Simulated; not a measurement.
C₃H₁₁NOSi (SMILES CC[SiH](O)CN)

Input file:

```
crystal:
  periodic: [false, false, false]
  atoms:
    - { symbol: C, position_ang: [0.4658, -2.3877, -0.4659] }
    - { symbol: C, position_ang: [1.2304, -1.061, -0.5199] }
    - { symbol: Si, position_ang: [0.5384, 0.3573, 0.5093] }
    - { symbol: O, position_ang: [1.633, 1.7139, 0.4719] }
    - { symbol: C, position_ang: [-1.1701, 0.8373, -0.064] }
    - { symbol: "N", position_ang: [-1.4504, 2.253, 0.3329] }
    - { symbol: H, position_ang: [0.3748, -2.7378, 0.5449] }
    - { symbol: H, position_ang: [0.9245, -3.0904, -1.1125] }
    - { symbol: H, position_ang: [-0.5972, -2.1651, -0.8057] }
    - { symbol: H, position_ang: [1.3095, -0.718, -1.5353] }
    - { symbol: H, position_ang: [2.2448, -1.2802, -0.1668] }
    - { symbol: H, position_ang: [0.5134, -0.0668, 1.9576] }
    - { symbol: H, position_ang: [2.07581, 1.72748, 1.43164] }
    - { symbol: H, position_ang: [-1.2522, 0.772, -1.1188] }
    - { symbol: H, position_ang: [-1.9202, 0.1581, 0.3929] }
    - { symbol: H, position_ang: [-2.3628, 2.5349, -0.0059] }
    - { symbol: H, position_ang: [-1.5177, 2.3303, 1.351] }
basis:
  gaussian: { orbitals: def2-SVP }
hamiltonian:
  xc: pbe
  dispersion: d4
relax:
  f_tol: 0.015
  max_steps: 40
output:
  orbitals: {}
```

Run with:

```sh
dft run input.yaml --threads 2 --pin off --max-ram 3072MiB --backend cpu --events-out ev --progress --plain --runs-dir out
```

The fields are those of the relaxed geometry.

Method: RKS PBE-D4/def2-SVP.

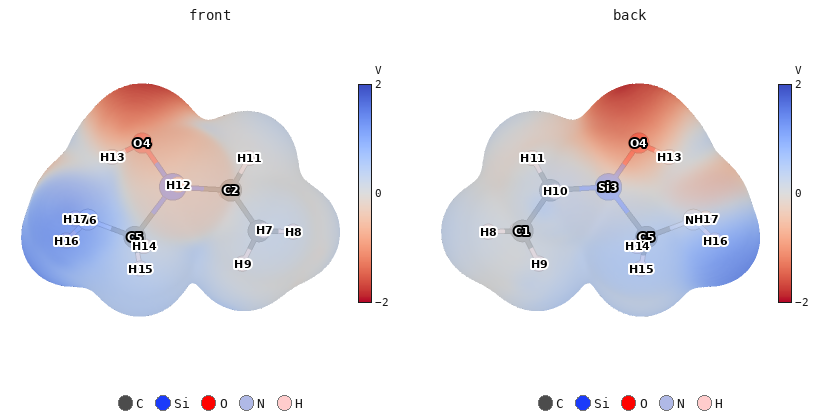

Figure 1. The molecular electrostatic potential painted on the density surface at 0.001 e/bohr³, seen from the front and from behind; the colour scale runs from red (negative) to blue (positive).

Question: Which sites attract a positive test charge, and which a negative one?

Answer: A positive charge is drawn to the negative regions and a negative charge to the positive ones. The most negative region (about −1.8 V) lies over O4, the most positive (about +1.3 V) over H16 and H17. O4 is a likely acceptor of a hydrogen bond.

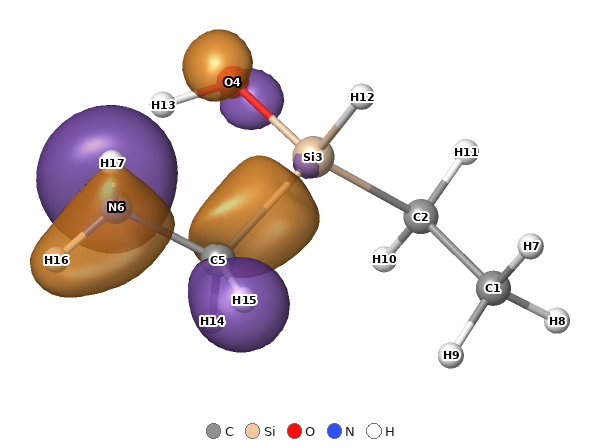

Figure 2. The HOMO at ±0.15 Å⁻³ᐟ² (orange and purple are the two phases), seen at a tilt.

Question: Where does this orbital lie, and at what energy?

Answer: By Hirshfeld shares it lies mainly on N6 (about 50 %), C5 (about 15 %), Si3 (about 10 %) and H15 (about 5 %). Its energy is −5.70 eV.

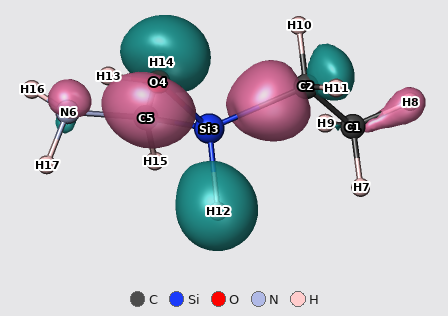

Figure 3. The HOMO−1 at ±0.15 Å⁻³ᐟ² (teal and pink are the two phases), seen from one side.

Question: What is the character of this orbital?

Answer: Its weight (Hirshfeld) is mainly on O4 (about 45 %), Si3 (about 15 %), C2 (about 10 %) and H12 (about 10 %). Its energy is −6.08 eV.

Time and hardware: the PBE-D4/def2-SVP relaxation behind this (17 atoms in its input) took 97 s (wall time) on 2 threads of Intel Xeon Platinum 8375C (Ice Lake), with a peak memory of 0.21 GiB. The host was shared, and the program was a development build.
